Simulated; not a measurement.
## Geometry relaxation of CH5AlF2

The run: geometry relaxation of CH5AlF2. Method and program: RKS BHLYP-D4/def2-SVPD.

The input holds or restrains some coordinates. It belongs to a series of runs on one base structure; here: pulled along the bonds that form and break, towards end A.

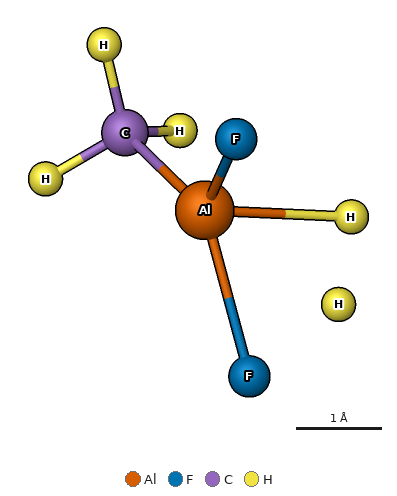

**Figure 1.** The structure as given in the input (ball-and-stick view, seen at a tilt). Sticks mark near contacts.

Input file:
```yaml
crystal:
  periodic: [false, false, false]
  atoms:
    - { symbol: Al, position_ang: [0.0, 0.0, 0.0] }
    - { symbol: F, position_ang: [0.0, 0.0, 2.04] }
    - { symbol: F, position_ang: [1.4635, 0.0, -0.845] }
    - { symbol: C, position_ang: [-1.706, 0.0, -0.985] }
    - { symbol: H, position_ang: [-2.2662, -0.9305, -0.7558] }
    - { symbol: H, position_ang: [-2.3102, 0.8797, -0.6796] }
    - { symbol: H, position_ang: [-1.5043, 0.0508, -2.0753] }
    - { symbol: H, position_ang: [0.0777, -1.7634, 0.5865] }
    - { symbol: H, position_ang: [0.0582, -1.3201, 1.5347] }
basis:
  gaussian: { orbitals: def2-SVPD }
hamiltonian:
  xc: { name: BHLYP }
  dispersion: d4
relax:
  f_tol: 0.15
  max_steps: 25
  restrain:
    - { distance: [0, 7], at: 2.76, k: 30.0 }
    - { distance: [8, 1], at: 2.12, k: 30.0 }
    - { distance: [0, 1], at: 1.69, k: 30.0 }
    - { distance: [8, 7], at: 0.66, k: 30.0 }
output:
  orbitals: {}
```

Run on 4 threads of Intel Xeon @ 2.50GHz (Skylake/Cascade Lake), 12 GiB of memory available, shared host.

Launch command:
```bash
dft run input.yaml --threads 4 --pin off --max-ram 5120MiB --backend cpu --events-out ev --progress --plain --runs-dir out
```

Output:
```
The last accepted step is kept in [file] (removed where the run ends without a failure and the disk answers)
Engine: dft, x86_64-unknown-linux-gnu
Functional definition: BHLYP
  parameter a = 0.5
  exchange = (1 - a)*b88_x + a*exact_x
  correlation = lyp_c
1163 factors; their error is unknown
mean field evaluation 1: about -13135.3875 eV, gradient 5.6e1 eV
mean field evaluation 2: about -13133.4609 eV, gradient 6.9e1 eV
mean field evaluation 4: about -13141.3563 eV, gradient 1.7e0 eV
mean field evaluation 8: about -13141.3621 eV, gradient 1.1e-2 eV
mean field evaluation 16: about -13141.5905 eV, gradient 5.4e-5 eV
mean field -13141.59050297 eV, -482.9445432940 hartree, gradient 5.4e-5 eV, S^2 0.000000; 0 other end points of the search recorded, 0 dependent functions left out
the calculation of the forces begins
reference -13141.59069708 eV, -482.9445504277 hartree; 21, 21 occupied and 109, 109 virtual orbitals, 1163 factors
relax step   1: F+E_penalty+E_count = -13141.74307988 eV  Δ(F+E_penalty+E_count) = +0.000e0 eV  max|allowed force component| = 2.773e0 eV/Å  E_restraint = 23.69446004 eV  max|allowed force component, restraints' pulls added| = 2.524e1 eV/Å  Δτ_max = 0.0000 Å  (28 SCF iters, accepted)
  distance Al 0 - H 7 = 1.8600 Å
  distance H 8 - F 1 = 1.4147 Å
  distance Al 0 - F 1 = 2.0400 Å
  distance H 8 - H 7 = 1.0469 Å
these checks for a lower state are left out or cut short: starts, cluster_reference, orbital_swaps, neighbouring_geometries, increment
1163 factors; their error is unknown
mean field -13142.35700365 eV, -482.9727116747 hartree, gradient 8.2e-6 eV, S^2 0.000000; 0 other end points of the search recorded, 0 dependent functions left out
the calculation of the forces begins
reference -13142.35719480 eV, -482.9727186993 hartree; 21, 21 occupied and 109, 109 virtual orbitals, 1163 factors
relax step   2: F+E_penalty+E_count = -13142.50569521 eV  Δ(F+E_penalty+E_count) = -7.626e-1 eV  max|allowed force component| = 3.223e0 eV/Å  E_restraint = 9.79003012 eV  max|allowed force component, restraints' pulls added| = 1.725e1 eV/Å  Δτ_max = 0.1949 Å  (37 SCF iters, accepted)
  distance Al 0 - H 7 = 2.1757 Å
  distance H 8 - F 1 = 1.6630 Å
  distance Al 0 - F 1 = 1.9527 Å
  distance H 8 - H 7 = 0.8428 Å
these checks for a lower state are left out or cut short: starts, cluster_reference, orbital_swaps, neighbouring_geometries, increment
1163 factors; their error is unknown
mean field evaluation 32: about -13142.8685 eV, gradient 2.6e-5 eV
mean field -13142.86845832 eV, -482.9915072872 hartree, gradient 2.6e-5 eV, S^2 0.000000; 0 other end points of the search recorded, 0 dependent functions left out
the calculation of the forces begins
reference -13142.86865098 eV, -482.9915143672 hartree; 21, 21 occupied and 109, 109 virtual orbitals, 1163 factors
relax step   3: F+E_penalty+E_count = -13143.02274842 eV  Δ(F+E_penalty+E_count) = -5.171e-1 eV  max|allowed force component| = 2.823e0 eV/Å  E_restraint = 1.87649596 eV  max|allowed force component, restraints' pulls added| = 8.998e0 eV/Å  Δτ_max = 0.1946 Å  (36 SCF iters, accepted)
  distance Al 0 - H 7 = 2.4642 Å
  distance H 8 - F 1 = 1.9743 Å
  distance Al 0 - F 1 = 1.8091 Å
  distance H 8 - H 7 = 0.7069 Å
these checks for a lower state are left out or cut short: starts, cluster_reference, orbital_swaps, neighbouring_geometries, increment
1163 factors; their error is unknown
mean field -13143.32957292 eV, -483.0084529361 hartree, gradient 1.5e-5 eV, S^2 0.000000; 0 other end points of the search recorded, 0 dependent functions left out
the calculation of the forces begins
reference -13143.32976573 eV, -483.0084600217 hartree; 21, 21 occupied and 109, 109 virtual orbitals, 1163 factors
relax step   4: F+E_penalty+E_count = -13143.48446144 eV  Δ(F+E_penalty+E_count) = -4.617e-1 eV  max|allowed force component| = 1.488e0 eV/Å  E_restraint = 0.11376899 eV  max|allowed force component, restraints' pulls added| = 2.390e0 eV/Å  Δτ_max = 0.1942 Å  (31 SCF iters, accepted)
  distance Al 0 - H 7 = 2.6896 Å
  distance H 8 - F 1 = 2.1350 Å
  distance Al 0 - F 1 = 1.6796 Å
  distance H 8 - H 7 = 0.7079 Å
these checks for a lower state are left out or cut short: starts, cluster_reference, orbital_swaps, neighbouring_geometries, increment
1163 factors; their error is unknown
mean field -13143.47897505 eV, -483.0139433630 hartree, gradient 2.2e-5 eV, S^2 0.000000; 0 other end points of the search recorded, 0 dependent functions left out
the calculation of the forces begins
reference -13143.47916499 eV, -483.0139503433 hartree; 21, 21 occupied and 109, 109 virtual orbitals, 1163 factors
relax step   5: F+E_penalty+E_count = -13143.63089516 eV  Δ(F+E_penalty+E_count) = -1.464e-1 eV  max|allowed force component| = 6.396e-1 eV/Å  E_restraint = 0.13718340 eV  max|allowed force component, restraints' pulls added| = 1.542e0 eV/Å  Δτ_max = 0.1997 Å  (35 SCF iters, accepted)
  distance Al 0 - H 7 = 2.7070 Å
  distance H 8 - F 1 = 2.1477 Å
  distance Al 0 - F 1 = 1.6756 Å
  distance H 8 - H 7 = 0.7332 Å
these checks for a lower state are left out or cut short: starts, cluster_reference, orbital_swaps, neighbouring_geometries, increment
1163 factors; their error is unknown
mean field -13143.51723363 eV, -483.0153493398 hartree, gradient 1.2e-5 eV, S^2 0.000000; 0 other end points of the search recorded, 0 dependent functions left out
the calculation of the forces begins
reference -13143.51742398 eV, -483.0153563350 hartree; 21, 21 occupied and 109, 109 virtual orbitals, 1163 factors
relax step   6: F+E_penalty+E_count = -13143.67138239 eV  Δ(F+E_penalty+E_count) = -4.049e-2 eV  max|allowed force component| = 7.263e-1 eV/Å  E_restraint = 0.13573924 eV  max|allowed force component, restraints' pulls added| = 1.782e0 eV/Å  Δτ_max = 0.1961 Å  (31 SCF iters, accepted)
  distance Al 0 - H 7 = 2.7508 Å
  distance H 8 - F 1 = 2.1364 Å
  distance Al 0 - F 1 = 1.6773 Å
  distance H 8 - H 7 = 0.7524 Å
these checks for a lower state are left out or cut short: starts, cluster_reference, orbital_swaps, neighbouring_geometries, increment
1163 factors; their error is unknown
mean field -13143.49451836 eV, -483.0145145692 hartree, gradient 2.4e-5 eV, S^2 0.000000; 0 other end points of the search recorded, 0 dependent functions left out
the calculation of the forces begins
reference -13143.49470965 eV, -483.0145215990 hartree; 21, 21 occupied and 109, 109 virtual orbitals, 1163 factors
relax step   7: F+E_penalty+E_count = -13143.64806571 eV  Δ(F+E_penalty+E_count) = +2.332e-2 eV  max|allowed force component| = 1.258e0 eV/Å  E_restraint = 0.04904754 eV  max|allowed force component, restraints' pulls added| = 1.224e-1 eV/Å  Δτ_max = 0.2000 Å  (30 SCF iters, accepted)
  distance Al 0 - H 7 = 2.7600 Å
  distance H 8 - F 1 = 2.1297 Å
  distance Al 0 - F 1 = 1.6780 Å
  distance H 8 - H 7 = 0.7151 Å
1163 factors; their error is unknown
mean field evaluation 64: about -13137.4700 eV, gradient 5.6e1 eV
```

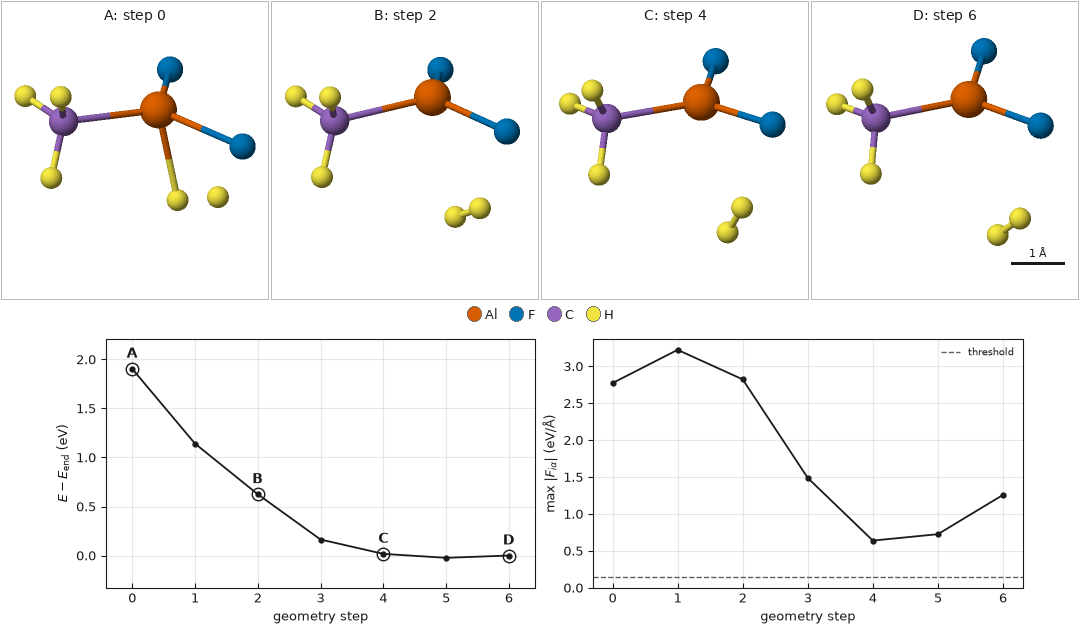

**Figure 2.** Frames of the restrained relaxation (ball-and-stick view, seen at a tilt) above the curves, on which the letters mark them (the first geometry is step 0 here and step 1 in the log).

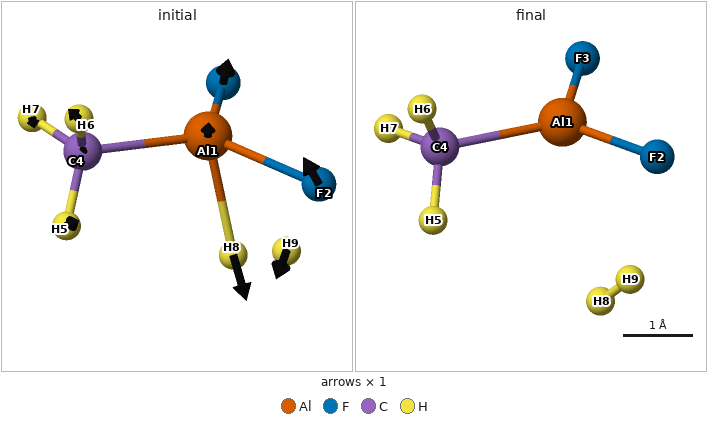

**Figure 3.** Before (left) and after (right) the restrained relaxation, at one scale (ball-and-stick view, seen at a tilt). The black arrows give the displacements, at true length. The largest move after the best rigid fit is that of H8, 0.70 Å. By element the largest moves are H 0.70 Å, F 0.47 Å, Al 0.23 Å, C 0.08 Å. Among the contacts that change: Al1–H8 1.860 → 2.760 Å, Al1–F2 2.040 → 1.678 Å, H8–H9 1.047 → 0.715 Å, Al1–C4 1.970 → 1.921 Å. New bonds form: H8–H9 (1.05 → 0.72 Å). Among the angles that change: F2–Al1–F3 120.0° → 114.7°, Al1–C4–H6 109.5° → 113.6°, F2–Al1–C4 120.0° → 122.7°. Over 6 geometry steps the energy falls by 1.905 eV. The largest force component goes from 2.8 to 1.3 eV/Å. (Atoms are counted from 1 in the order of the input.)

```
mean field -13143.49451836 eV, -483.0145145692 hartree, gradient 2.6e-5 eV, S^2 0.000000; 1 other end points of the search recorded, 0 dependent functions left out
the calculation of the forces begins
reference -13143.49470965 eV, -483.0145215990 hartree; 21, 21 occupied and 109, 109 virtual orbitals, 1163 factors
Total energy: -13143.64825700 eV, -483.0201643601 hartree
Atom 0 at    -0.020030     0.234460     0.002788 Å, force     0.069355     0.129744     0.426034 eV/Å
Atom 1 at     0.059513     0.273986     1.678408 Å, force    -0.047184     0.228759    -0.394996 eV/Å
Atom 2 at     1.433738     0.460981    -0.767893 Å, force    -0.065296    -0.071623     0.041990 eV/Å
Atom 3 at    -1.677802     0.069477    -0.954622 Å, force    -0.044520    -0.004264    -0.047477 eV/Å
Atom 4 at    -2.249146    -0.774628    -0.556644 Å, force    -0.030841     0.010769    -0.064040 eV/Å
Atom 5 at    -2.319289     0.953798    -0.876826 Å, force     0.097384    -0.015476     0.108768 eV/Å
Atom 6 at    -1.498598    -0.096089    -2.019683 Å, force    -0.001601    -0.081964     0.013609 eV/Å
Atom 7 at     0.035063    -2.368577     0.918509 Å, force    -0.024119    -1.258292    -1.185726 eV/Å
Atom 8 at     0.049251    -1.836909     1.396464 Å, force     0.046823     1.062347     1.101837 eV/Å
Dipole moment:    -0.448504    -0.143157    -0.227602 e Å
```

Trajectory as extended XYZ (Å, eV, eV/Å), 7 frames, from step=1 to step=7:
```
9
Properties=species:S:1:pos:R:3:forces:R:3 step=1 energy=-13141.74308
Al    0.0000    0.0000    0.0000   -0.0021  -1.4083   1.6555
F     0.0000    0.0000    2.0400    0.0658   0.4341  -2.4126
F     1.4635    0.0000   -0.8450   -0.5899   0.4325   0.6907
C    -1.7060    0.0000   -0.9850    0.2623   0.5924   0.3016
H    -2.2662   -0.9305   -0.7558    0.2899   0.5502  -0.0737
H    -2.3102    0.8797   -0.6796    0.0558  -0.5489  -0.3412
H    -1.5043    0.0508   -2.0753   -0.1658   0.0005   0.6007
H     0.0777   -1.7634    0.5865    0.0221   0.5274   2.3522
H     0.0582   -1.3201    1.5347    0.0620  -0.5799  -2.7732
9
Properties=species:S:1:pos:R:3:forces:R:3 step=2 energy=-13142.50569
Al   -0.0049    0.1523    0.0294    0.1574  -1.6510   2.2702
F    -0.0039    0.1117    1.9817    0.0648   1.2573  -3.2232
F     1.4537    0.0059   -0.8348   -0.8751   0.4778   0.8740
C    -1.7018    0.0072   -0.9804    0.4232   0.4626   0.2892
H    -2.2617   -0.9246   -0.7554    0.3942   0.5453   0.0356
H    -2.3124    0.8761   -0.6834   -0.1424  -0.3608  -0.3007
H    -1.5054    0.0510   -2.0696   -0.1018   0.0373   0.5447
H     0.0847   -1.9113    0.7133    0.0026   0.5959   1.3040
H     0.0644   -1.4519    1.4196    0.0771  -1.3645  -1.7936
9
Properties=species:S:1:pos:R:3:forces:R:3 step=3 energy=-13143.02275
Al   -0.0100    0.3015    0.0732    0.2202  -2.0987   1.2391
F    -0.0072    0.2653    1.8820    0.1098   0.9353  -2.8230
F     1.4326    0.0160   -0.8137   -1.0407   0.6883   1.0438
C    -1.6910    0.0162   -0.9723    0.4925   0.5723   0.3767
H    -2.2519   -0.9148   -0.7522    0.4943   0.4800   0.1647
H    -2.3175    0.8715   -0.6891   -0.3276  -0.2028  -0.2950
H    -1.5053    0.0520   -2.0603    0.0092   0.0776   0.4633
H     0.0907   -2.0538    0.7908    0.0797  -1.3464  -1.7316
H     0.0724   -1.6376    1.3620   -0.0374   0.8945   1.5620
9
Properties=species:S:1:pos:R:3:forces:R:3 step=4 energy=-13143.48446
Al   -0.0215    0.3314    0.0634   -0.2700  -1.4883  -0.3517
F    -0.0019    0.3660    1.7425    0.0932   0.5912  -0.5271
F     1.4110    0.0777   -0.7742   -0.2955   0.4440   0.4612
C    -1.6840    0.0518   -0.9614    0.3426   0.3833   0.3010
H    -2.2134   -0.8885   -0.7320    0.3386   0.2948   0.1499
H    -2.3550    0.8770   -0.7059   -0.2446  -0.0730  -0.1879
H    -1.4976    0.0685   -2.0423    0.0144   0.0870   0.1968
H     0.0999   -2.2332    0.8645    0.0790  -1.3870  -1.4424
H     0.0752   -1.7342    1.3659   -0.0577   1.1479   1.4002
9
Properties=species:S:1:pos:R:3:forces:R:3 step=5 energy=-13143.63090
Al   -0.0489    0.2187    0.0831    0.1198   0.0636  -0.0999
F     0.0092    0.3740    1.7505   -0.0210   0.1700  -0.3710
F     1.4234    0.2452   -0.7102   -0.3056   0.0085   0.2548
C    -1.6922    0.0772   -0.9293    0.0440  -0.2257  -0.1515
H    -2.2738   -0.7873   -0.5708    0.0852   0.2427  -0.0506
H    -2.3442    0.9590   -0.8697    0.1588  -0.1520   0.0034
H    -1.4503   -0.1118   -1.9898   -0.1174   0.1355   0.3381
H     0.1061   -2.3639    0.8791    0.0265  -0.6396  -0.5537
H     0.0834   -1.6946    1.1776    0.0098   0.3971   0.6303
9
Properties=species:S:1:pos:R:3:forces:R:3 step=6 energy=-13143.67138
Al   -0.0504    0.2682    0.0382    0.0273  -0.3885   0.2421
F    -0.0001    0.3237    1.7138   -0.0131   0.3349  -0.3918
F     1.4204    0.2633   -0.7409   -0.1243   0.1026   0.1385
C    -1.6952    0.0865   -0.9545    0.3903   0.1631   0.5730
H    -2.2535   -0.7686   -0.5959   -0.2007  -0.3104   0.1976
H    -2.3425    0.9487   -0.8646   -0.2293   0.3253   0.0204
H    -1.4815   -0.0749   -1.9929    0.1279  -0.0537  -0.7263
H     0.1201   -2.3503    0.8636    0.0074  -0.0556  -0.1573
H     0.0954   -1.7800    1.3537    0.0146  -0.1177   0.1039
9
Properties=species:S:1:pos:R:3:forces:R:3 step=7 energy=-13143.64807
Al   -0.0200    0.2345    0.0028    0.0694   0.1297   0.4260
F     0.0595    0.2740    1.6784   -0.0472   0.2288  -0.3950
F     1.4337    0.4610   -0.7679   -0.0653  -0.0716   0.0420
C    -1.6778    0.0695   -0.9546   -0.0445  -0.0043  -0.0475
H    -2.2491   -0.7746   -0.5566   -0.0308   0.0108  -0.0640
H    -2.3193    0.9538   -0.8768    0.0974  -0.0155   0.1088
H    -1.4986   -0.0961   -2.0197   -0.0016  -0.0820   0.0136
H     0.0351   -2.3686    0.9185   -0.0241  -1.2583  -1.1857
H     0.0493   -1.8369    1.3965    0.0468   1.0623   1.1018
```

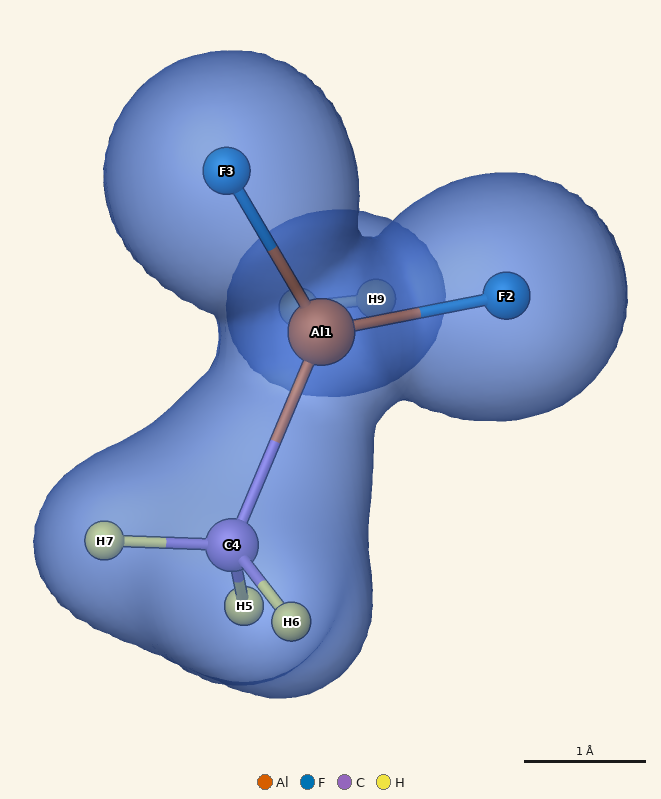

**Figure 4.** Isosurface of the total electron density at 0.2 e/Å³ (blue), seen at an oblique angle. At this value the surface falls into two separate pieces. It is pinched off along the Al···H (2.50 Å) contacts. On the grid the lowest density along these lines, outside the cores, is 0.09 e/Å³ (Al···H, 2.50 Å), 0.67 e/Å³ (Al–F, 1.66 Å), 0.68 e/Å³ (C–Al, 1.92 Å) and 1.9 e/Å³ (H–H, 0.72 Å).

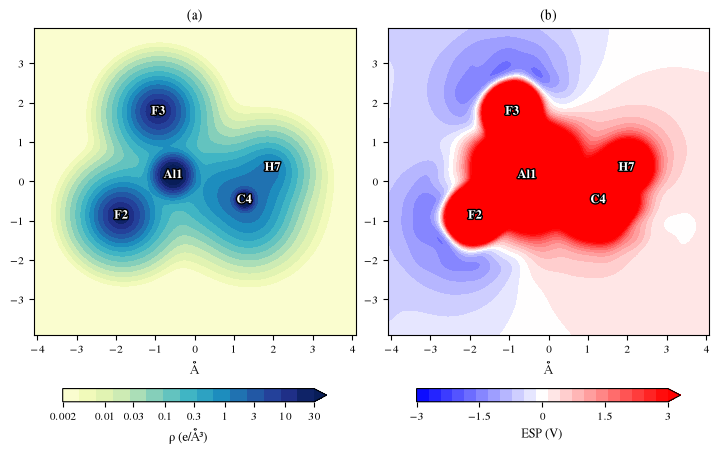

**Figure 5.** (a) total electron density; (b) molecular electrostatic potential on the plane of atoms F2, Al1 and C4. Atoms in the plane: Al, F, C and H. C–Al (1.92 Å): ρ is about 0.78 e/Å³ halfway.

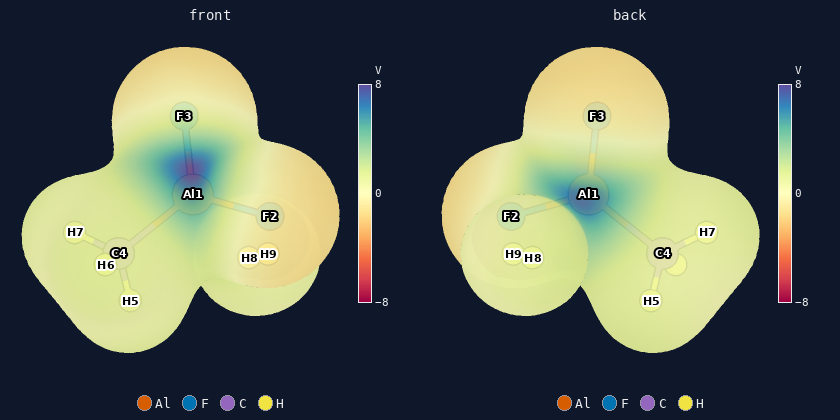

**Figure 6.** The electrostatic potential painted on the density surface at 0.004 e/bohr³, seen at a tilt and from behind; red is negative and blue positive.

Key numbers:

| quantity | value |
| --- | --- |
| outcome | converged under the restraints of the input |
| total energy | −13143.6483 eV |
| mean-field energy | −13143.4947 eV |
| largest force (length of the vector) at the end, held atoms and coordinates included | 1.729 eV/Å |
| wall time | 20 s (CPU time 74 s) |
| peak memory | 0.31 GiB |
